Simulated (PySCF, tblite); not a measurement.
# C5H7BF2O2: geometry, infrared bands and NMR shifts

What infrared bands and NMR shifts should C5H7BF2O2 (`CO[C@@H]1C[C@H](B(F)F)C1=O`) show?

The runs use tblite 0.8.0 and PySCF 2.14.0, with density-fitted response routines of our own; the level of theory stands in each step. All values are computed, except where a source is named. Atoms are numbered from 0 throughout.

### 1 The molecule as given

17 atoms, charge 0, multiplicity 1; geometry from: force field or distance geometry start.

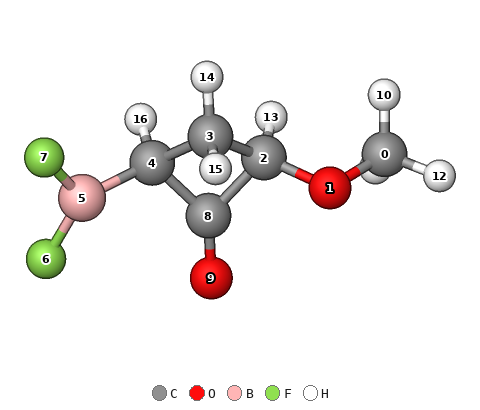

As it starts; carbon grey, oxygen red, boron pink, fluorine green, hydrogen white, atoms numbered.

### 2 Geometry optimisation with GFN2-xTB

The job: settings as JSON, then the geometry in Å.

```
{"job": {"kind": "relax", "xc": "GFN2-xTB", "basis": "xTB"}, "charge": 0, "multiplicity": 1}
C     -2.788400     0.304800     0.053200
O     -1.552500     0.810600     0.425300
C     -0.604700    -0.064600    -0.103800
C      0.518100    -0.452000     0.809200
C      1.382900    -0.398300    -0.421500
B      2.868800     0.048700    -0.210800
F      3.530200     0.851400    -1.213600
F      3.648600    -0.619500     0.797400
C      0.454400     0.661300    -0.894400
O      0.486500     1.673800    -1.592300
H     -2.933600    -0.706100     0.440800
H     -2.844700     0.313500    -1.057200
H     -3.591900     0.966100     0.494500
H     -1.055200    -0.886400    -0.677200
H      0.449100    -1.457200     1.273800
H      0.760600     0.306700     1.593700
H      1.264700    -1.341000    -0.989600
```

On the command line:

```bash
$ OMP_NUM_THREADS=1 python probes_run.py task.json out
```

One launch serves the whole session: the jobs run in the order shown.

What it wrote:

```text
step      E/eV     max force
  0    -900.92607    3.961
  1    -901.58093    5.984
  2    -901.82318    2.149
  3    -901.99889    0.787
  4    -902.05909    0.572
  5    -902.11831    0.674
  6    -902.15154    0.591
  7    -902.18824    0.568
  8    -902.21597    0.446
  9    -902.23554    0.350
 10    -902.24749    0.304
 11    -902.25706    0.328
 12    -902.26582    0.273
 13    -902.27258    0.189
 14    -902.27745    0.197
 15    -902.28191    0.220
 16    -902.28673    0.213
 17    -902.29148    0.191
 18    -902.29568    0.199
 19    -902.29969    0.218
 20    -902.30431    0.277
 21    -902.30943    0.263
 22    -902.31394    0.180
 23    -902.31740    0.165
 24    -902.32067    0.197
 25    -902.32502    0.211
 26    -902.33044    0.248
 27    -902.33522    0.174
 28    -902.33848    0.126
 29    -902.34131    0.140
 30    -902.34456    0.180
 31    -902.34838    0.185
 32    -902.35268    0.146
 33    -902.35778    0.169
 34    -902.36489    0.220
 35    -902.37514    0.337
 36    -902.38759    0.358
 37    -902.39957    0.285
 38    -902.40905    0.276
 39    -902.40579    0.893
 40    -902.42165    0.269
 41    -902.42838    0.349
 42    -902.44273    0.315
 43    -902.45343    0.617
 44    -902.45876    0.154
 45    -902.46375    0.136
 46    -902.47105    0.373
 47    -902.47445    0.200
 48    -902.47817    0.173
 49    -902.48245    0.142
 50    -902.48429    0.131
 51    -902.48741    0.140
 52    -902.49094    0.157
 53    -902.49355    0.222
 54    -902.49554    0.096
 55    -902.49702    0.144
 56    -902.49832    0.098
 57    -902.49941    0.071
 58    -902.50090    0.082
 59    -902.50246    0.087
 60    -902.50380    0.077
 61    -902.50484    0.083
 62    -902.50352    0.348
 63    -902.50616    0.076
 64    -902.50665    0.058
 65    -902.50761    0.052
 66    -902.50815    0.067
 67    -902.50951    0.100
 68    -902.51087    0.132
 69    -902.51302    0.154
 70    -902.51576    0.128
 71    -902.51977    0.150
 72    -902.52057    0.236
 73    -902.52320    0.463
 74    -902.52823    0.150
 75    -902.53010    0.124
 76    -902.53221    0.086
 77    -902.53395    0.073
 78    -902.53457    0.072
 79    -902.53547    0.068
 80    -902.53608    0.071
 81    -902.53664    0.062
 82    -902.53701    0.052
 83    -902.53735    0.062
 84    -902.53778    0.063
 85    -902.53850    0.075
 86    -902.53949    0.083
 87    -902.54059    0.124
 88    -902.54162    0.095
 89    -902.54232    0.074
 90    -902.54295    0.058
 91    -902.54372    0.070
 92    -902.54457    0.070
 93    -902.54545    0.071
 94    -902.54663    0.073
 95    -902.54751    0.080
 96    -902.54850    0.077
 97    -902.54941    0.089
 98    -902.55058    0.084
 99    -902.55159    0.076
100    -902.55229    0.046
101    -902.55261    0.042
102    -902.55285    0.035
103    -902.55308    0.032
104    -902.55331    0.034
105    -902.55350    0.031
106    -902.55366    0.033
107    -902.55378    0.036
108    -902.55389    0.026
109    -902.55400    0.025
110    -902.55412    0.029
111    -902.55425    0.027
112    -902.55440    0.033
113    -902.55458    0.038
114    -902.55482    0.038
115    -902.55508    0.029
116    -902.55526    0.023
117    -902.55535    0.013
118    -902.55538    0.012
119    -902.55540    0.013
120    -902.55543    0.012
121    -902.55548    0.016
122    -902.55553    0.018
123    -902.55560    0.020
124    -902.55567    0.021
125    -902.55575    0.019
126    -902.55583    0.022
127    -902.55590    0.023
128    -902.55595    0.014
129    -902.55598    0.011
130    -902.55600    0.008
```

The steps of the relaxation: (not every step is listed)

| step | energy from step 0 (eV) | largest force (eV/Å) |
| --- | --- | --- |
| 0 | 0.0000 | 3.9613 |
| 1 | -0.6549 | 5.9844 |
| 2 | -0.8971 | 2.1492 |
| 3 | -1.0728 | 0.7868 |
| 4 | -1.1330 | 0.5720 |
| 5 | -1.1922 | 0.6741 |
| 6 | -1.2255 | 0.5907 |
| 7 | -1.2622 | 0.5676 |
| 8 | -1.2899 | 0.4461 |
| 19 | -1.3736 | 0.2179 |
| 30 | -1.4185 | 0.1798 |
| 41 | -1.5023 | 0.3490 |
| 52 | -1.5649 | 0.1573 |
| 63 | -1.5801 | 0.0760 |
| 74 | -1.6022 | 0.1504 |
| 85 | -1.6124 | 0.0749 |
| 96 | -1.6224 | 0.0772 |
| 107 | -1.6277 | 0.0363 |
| 118 | -1.6293 | 0.0120 |
| 125 | -1.6297 | 0.0186 |
| 126 | -1.6298 | 0.0218 |
| 127 | -1.6298 | 0.0227 |
| 128 | -1.6299 | 0.0140 |
| 129 | -1.6299 | 0.0109 |
| 130 | -1.6299 | 0.0085 |

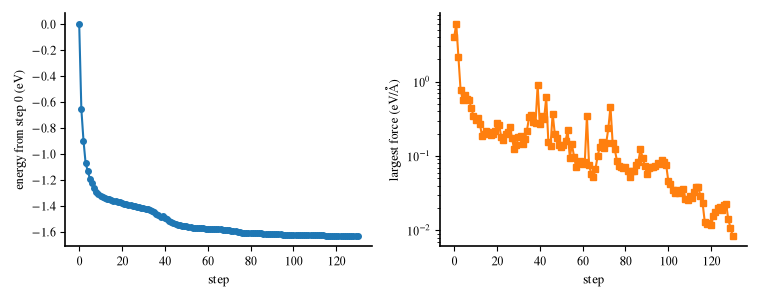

Energy and largest force along the relaxation.

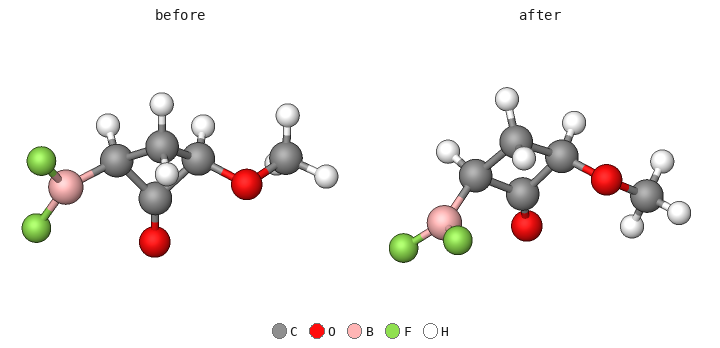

Before and after, at one scale.

Distances of close pairs at the start and the end, largest changes first:

| bond | before (Å) | after (Å) | change (Å) |
| --- | --- | --- | --- |
| B5–F6 | 1.445 | 1.314 | -0.131 |
| B5–F7 | 1.439 | 1.315 | -0.124 |
| C4–C8 | 1.486 | 1.535 | +0.049 |
| C0–H12 | 1.130 | 1.088 | -0.043 |
| C2–C3 | 1.498 | 1.540 | +0.042 |
| C3–C4 | 1.505 | 1.547 | +0.042 |
| C8–O9 | 1.230 | 1.192 | -0.038 |
| C3–H15 | 1.118 | 1.087 | -0.031 |

The end geometry stands in the next job.

### 3 Infrared spectrum with GFN2-xTB

The job: settings as JSON, then the geometry in Å.

```
{"job": {"kind": "ir", "xc": "GFN2-xTB", "basis": "xTB"}, "charge": 0, "multiplicity": 1}
C     -2.577943     0.790310     0.131452
O     -1.444521     0.268807     0.790405
C     -0.657085    -0.561888    -0.012530
C      0.627522    -1.061732     0.674872
C      1.495301    -0.493357    -0.472735
B      2.622855     0.554378    -0.127600
F      3.533508     0.932756    -0.995928
F      2.710960     1.134576     1.048775
C      0.218784     0.114086    -1.070787
O      0.009179     0.846509    -1.987764
H     -3.238030    -0.016325    -0.209980
H     -2.294822     1.406984    -0.726382
H     -3.097370     1.402143     0.865753
H     -1.267019    -1.363528    -0.462298
H      0.689498    -2.136164     0.819341
H      0.786752    -0.551992     1.621255
H      1.875434    -1.253530    -1.158302
```

What it wrote:

```text
mode    cm-1     km/mol
  1      27.5      0.51
  2      38.3      0.06
  3      85.2      2.98
  4     115.1      7.17
  5     156.9      4.87
  6     173.9      0.46
  7     230.8      4.31
  8     272.9      3.76
  9     325.9      7.56
 10     418.0     13.86
 11     443.5     17.02
 12     455.6     10.84
 13     566.9     30.01
 14     590.2     29.61
 15     668.8      8.98
 16     756.7     27.62
 17     835.3     13.54
 18     947.3     47.19
 19     985.9     19.81
 20     997.1     73.23
 21    1040.9    131.18
 22    1055.9     86.49
 23    1080.1      0.75
 24    1089.2      4.84
 25    1130.4     45.58
 26    1134.4     20.42
 27    1179.1     62.99
 28    1188.8      8.70
 29    1197.4     54.85
 30    1236.0     28.40
 31    1272.9    301.72
 32    1292.4     94.72
 33    1305.4    408.47
 34    1403.6      0.18
 35    1455.9      3.41
 36    1464.2      8.34
 37    1483.2      5.61
 38    1856.6    447.17
 39    2818.0     40.81
 40    2913.0     50.85
 41    2956.3     25.20
 42    2963.5      4.71
 43    3034.2     11.57
 44    3037.9     23.02
 45    3047.2      5.30
```

Which atoms move in the most intense modes:

| cm⁻¹ | km/mol | atoms |
| --- | --- | --- |
| 997 | 73.2 | C8 35 %, H13 16 %, H16 16 %, C3 10 % |
| 1041 | 131.2 | C0 24 %, O1 21 %, C2 12 %, H12 10 % |
| 1056 | 86.5 | H16 44 %, C4 28 % |
| 1179 | 63.0 | H16 33 %, H14 20 %, B5 13 % |
| 1273 | 301.7 | B5 42 %, C4 18 % |
| 1292 | 94.7 | H13 43 %, C2 23 % |
| 1305 | 408.5 | B5 65 %, F6 14 % |
| 1857 | 447.2 | C8 63 %, O9 36 % |

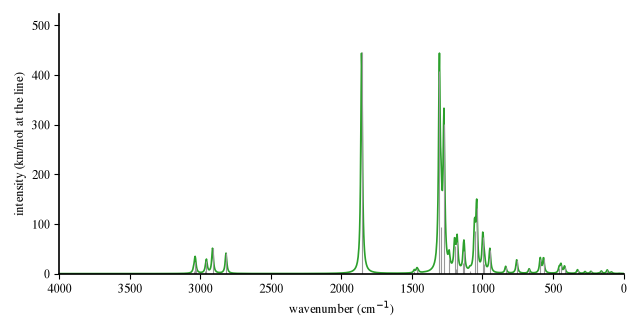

The infrared spectrum from these modes, unscaled. Lines are broadened to a width of 14 cm⁻¹ (Lorentzian).

### 4 Nuclear shieldings: PBE0/pcSseg-1

Same as in step 3 but for these lines:

```diff
@@ -1,2 +1,2 @@
-{"job": {"kind": "ir", "xc": "GFN2-xTB", "basis": "xTB"}, "charge": 0, "multiplicity": 1}
+{"job": {"kind": "nmr", "xc": "PBE0", "basis": "pcSseg-1"}, "charge": 0, "multiplicity": 1}
 C     -2.577943     0.790310     0.131452
```

With the program's defaults for keys left out, this is: GIAO PBE0/pcSseg-1 NMR shielding, non-relativistic, gas phase.

What it wrote:

```text
coarse grid: 15200 points
cycle   1  E = -568.8578726940  dE =  1.597e+00  |g| = 1.053e+00  |ddm| = 3.819e+00
cycle   2  E = -568.3531406187  dE =  5.047e-01  |g| = 1.980e+00  |ddm| = 2.372e+00
cycle   3  E = -569.0419418578  dE = -6.888e-01  |g| = 2.828e-01  |ddm| = 1.795e+00
cycle   4  E = -569.0566065891  dE = -1.466e-02  |g| = 8.918e-02  |ddm| = 2.583e-01
cycle   5  E = -569.0578062284  dE = -1.200e-03  |g| = 2.733e-02  |ddm| = 7.519e-02
cycle   6  E = -569.0579496970  dE = -1.435e-04  |g| = 6.797e-03  |ddm| = 2.505e-02
cycle   7  E = -569.0579576101  dE = -7.913e-06  |g| = 1.858e-03  |ddm| = 5.767e-03
final grid: 150480 points
cycle   8  E = -569.1485642551  dE = -4.654e-05  |g| = 1.676e-02  |ddm| = 3.290e-02
cycle   9  E = -569.1484372323  dE =  1.270e-04  |g| = 3.123e-02  |ddm| = 3.115e-02
cycle  10  E = -569.1486133447  dE = -1.761e-04  |g| = 3.400e-03  |ddm| = 2.222e-02
cycle  11  E = -569.1486153855  dE = -2.041e-06  |g| = 4.857e-04  |ddm| = 2.324e-03
cycle  12  E = -569.1486154225  dE = -3.699e-08  |g| = 1.874e-04  |ddm| = 5.686e-04
cycle  13  E = -569.1486154300  dE = -7.439e-09  |g| = 2.937e-05  |ddm| = 1.927e-04
cycle  14  E = -569.1486154301  dE = -1.523e-10  |g| = 1.189e-05  |ddm| = 3.296e-05
converged SCF energy = -569.1486154301

GIAO shielding tensors (ppm)
atom      isotropic    diamagn.    paramagn.     s11        s22        s33       span
  0 C      126.492     244.890    -118.398     95.175    101.554    182.748     87.572
  1 O      285.463     396.683    -111.220    257.535    285.202    313.653     56.118
  2 C       93.130     252.107    -158.977     52.072    100.856    126.461     74.389
  3 C      164.651     250.755     -86.103    144.249    168.185    181.521     37.272
  4 C      139.553     264.348    -124.795    109.147    140.840    168.672     59.525
  5 B       76.069     191.614    -115.545     60.861     80.363     86.982     26.121
  6 F      239.207     464.816    -225.608     65.760    289.213    362.649    296.889
  7 F      243.249     468.886    -225.637     64.614    289.181    375.951    311.337
  8 C      -25.867     252.665    -278.532   -106.380    -54.614     83.392    189.773
  9 O     -335.118     400.564    -735.682   -879.885   -407.013    281.545   1161.430
 10 H       28.426      28.706      -0.280     24.670     26.187     34.420      9.749
 11 H       27.586      30.173      -2.586     22.694     26.714     33.351     10.658
 12 H       27.916      28.437      -0.521     24.051     25.453     34.244     10.192
 13 H       27.273      32.327      -5.054     24.942     28.333     28.544      3.602
 14 H       29.394      30.448      -1.053     26.017     27.136     35.031      9.014
 15 H       29.405      31.340      -1.935     26.640     28.596     32.980      6.340
 16 H       28.614      31.039      -2.425     24.885     28.476     32.481      7.596
```

Wall time 36 s (1 thread of Arm Neoverse V1, shared host); peak memory 0.91 GiB.

Shifts follow as δ = σ(reference) − σ, with reference shieldings (ppm) from runs at the same level and on the same kind of geometry: ¹H TMS 31.72, ¹³C TMS 186.9, ¹⁹F CFCl3 170.9, ¹⁷O H2O 336.1, ¹¹B BF3·OEt2 100.1. The references are single molecules in the gas phase, so shifts against H2O, NH3, PH3, H3PO4 or CFCl3 are not on the usual liquid scales and can be off by tens of ppm. Atoms listed in one row are averaged.

| atoms | environment | σ (ppm) | δ (ppm) | δ scaled to CDCl3 |
| --- | --- | --- | --- | --- |
| C8 | ketone carbonyl carbon | -25.9 | 212.8 | 205.8 |
| C2 | sp3 CH bonded to O, α to a carbonyl | 93.1 | 93.8 | 89.6 |
| C0 | methyl carbon bonded to O | 126.5 | 60.4 | 57.1 |
| C4 | sp3 CH bonded to B, α to a carbonyl | 139.6 | 47.4 | 44.3 |
| C3 | sp3 CH2 in a ring | 164.7 | 22.3 | 19.8 |
| H13 | hydrogen on an sp3 CH bonded to O, α to a carbonyl | 27.27 | 4.44 | 4.29 |
| H10, H11, H12 | hydrogen on a methyl carbon bonded to O | 27.98 | 3.74 | 3.63 |
| H16 | hydrogen on an sp3 CH bonded to B, α to a carbonyl | 28.61 | 3.10 | 3.03 |
| H14 | hydrogen on an sp3 CH2 in a ring | 29.39 | 2.32 | 2.29 |
| H15 | hydrogen on an sp3 CH2 in a ring | 29.41 | 2.31 | 2.28 |
| O9 | ketone oxygen | -335.1 | 671.2 | – |
| O1 | ether oxygen | 285.5 | 50.6 | – |
| B5 | boron bonded to C, 2 F | 76.1 | 24.0 | – |
| F6, F7 | fluorine bonded to B | 241.2 | -70.3 | – |

The scaled column applies a straight-line fit of computed shieldings to shifts measured in CDCl3, and one for carbons that bear F (root-mean-square error 0.16 ppm for H, 1.9 ppm for C).

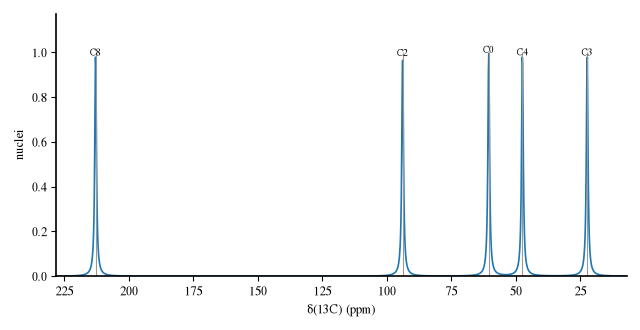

¹³C lines at the computed shifts, without couplings. Lines are broadened to a width of 0.76 ppm (Lorentzian).

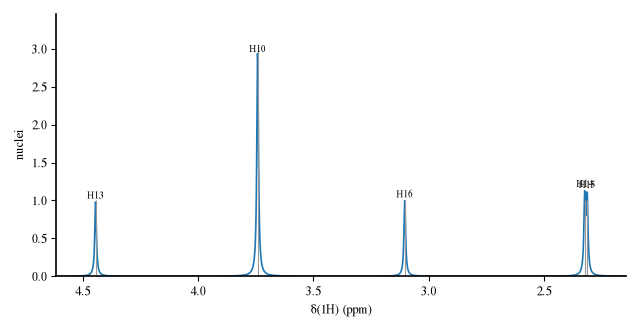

¹H lines at the computed shifts, without couplings. Lines are broadened to a width of 0.01 ppm (Lorentzian).

The run also stored atomic charges by several schemes (e):

```
 atoms  Mulliken    IAO  Hirshfeld  ESP fit
    C0     -0.04  -0.21      -0.04    -0.20
    O1     -0.49  -0.38      -0.14    -0.29
    C2      0.01   0.03       0.04     0.12
    C3     -0.09  -0.27      -0.08    -0.21
    C4     -0.52  -0.38      -0.12    -0.40
    B5      0.82   0.74       0.32     0.81
F6, F7     -0.28  -0.31      -0.13    -0.31
    C8      0.27   0.39       0.17     0.54
    O9     -0.32  -0.37      -0.21    -0.46
```

ESP fit charges:

C0 -0.20; O1 -0.29; C2 0.12; C3 -0.21; C4 -0.40; B5 0.81; F6 -0.33; F7 -0.29; C8 0.54; O9 -0.46; H10 0.09; H11 0.11; H12 0.14; H13 0.06; H14 0.11; H15 0.08; H16 0.12

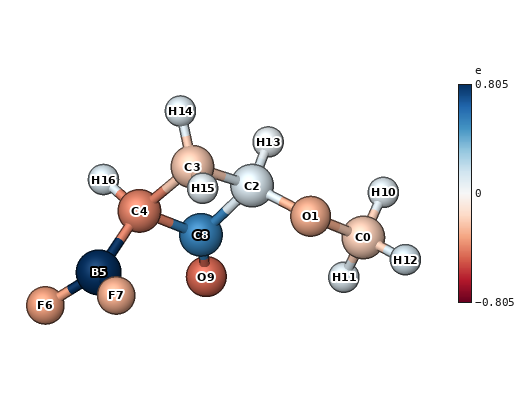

ESP fit charges, as colours on the atoms.

Mayer bond orders: C0–O1 0.91, O1–C2 0.94, C2–C3 1.03, C3–C4 1.02, C4–B5 0.89, B5–F6 1.14, B5–F7 1.13, C4–C8 0.95, C8–O9 2.06, C8–C2 0.92.

Ring of atoms C2, C3, C4, C8: NICS(0) 6.2, NICS(1) -1.2, NICS(1)zz 0.8 ppm (means of both faces).

### 5 Results

| quantity | value |
| --- | --- |
| strongest single infrared mode (GFN2-xTB) | 1857 cm⁻¹, 447 km/mol |
| zero-point energy (GFN2-xTB) | 75.4 kcal/mol |
| ¹³C shifts against TMS (PBE0/pcSseg-1) | 212.8, 93.8, 60.4, 47.4, 22.3 ppm |
| ¹H shifts against TMS (PBE0/pcSseg-1, means over atoms taken as alike) | 4.44, 3.74, 3.10, 2.32, 2.31 ppm |
| ¹⁷O shifts against H2O (PBE0/pcSseg-1) | 671.2, 50.6 ppm |
| ¹¹B shifts against BF3·OEt2 (PBE0/pcSseg-1) | 24.0 ppm |
| ¹⁹F shifts against CFCl3 (PBE0/pcSseg-1, means over atoms taken as alike) | -70.3 ppm |

In words: The optimisation took 130 steps and gained 1.630 eV; among the close pairs (by a distance rule), B5–F6 changed most, from 1.445 to 1.314 Å. No mode is imaginary among the 45: a minimum at this level. The strongest single mode, at 1857 cm⁻¹, moves mainly C8 and O9. GFN2-xTB is a fitted tight-binding method: band positions and strengths are rough. Its intensities can rank the bands wrongly. C8 (ketone carbonyl carbon) lies farthest downfield among carbon, at 212.8 ppm; low-lying n→π* states of the double bond to the heteroatom give a large paramagnetic term (-279 ppm). H13 (hydrogen on an sp3 CH bonded to O, α to a carbonyl) lies farthest downfield among hydrogen, at 4.44 ppm; its carbon carries O, an electronegative neighbour. At PBE0/pcSseg-1: The largest span, 1161 ppm, is at O9, where the paramagnetic term is -736 ppm.
